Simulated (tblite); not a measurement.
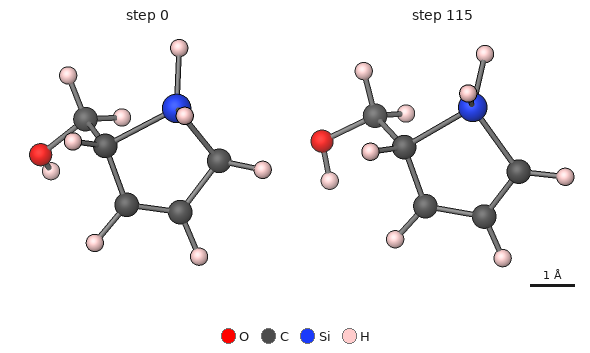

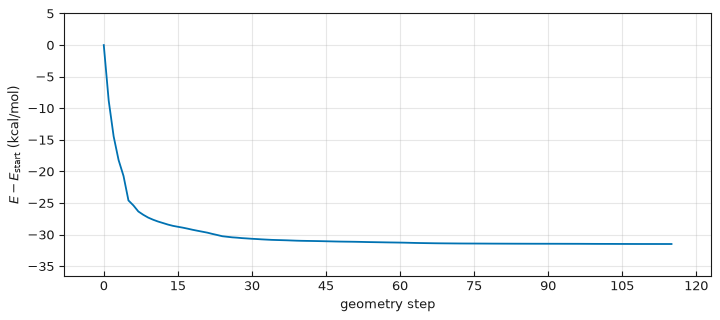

First and last geometry of a relaxation of C$_{5}$H$_{9}$OSi (multiplicity 2), with the history of the run. The picture is a ball-and-stick view, seen at a tilt.

All numbers below come from tblite, GFN2-xTB geometry optimisation, gas phase. 

> What do the curves and the structures tell?

It converged. An H atom moves most after the best rigid fit: 0.78 Å. By element the largest moves are H 0.78 Å, C 0.70 Å, O 0.44 Å, Si 0.05 Å. Some distances before and after: C–C 1.266 → 1.371 Å, C–C 1.477 → 1.389 Å, C–H 1.140 → 1.081 Å, C–C 1.459 → 1.491 Å. Bond angles that change, for instance: Si–C–H 109.2° → 128.8°, C–C–Si 99.6° → 110.3°, C–C–H 111.3° → 121.0°. Among other motions, torsion angles change about C–O by about 60°. The energy falls by 31.5 kcal/mol in 115 geometry steps. The run took 0.75 s on 1 thread of Arm Neoverse V1, with other jobs on the host.
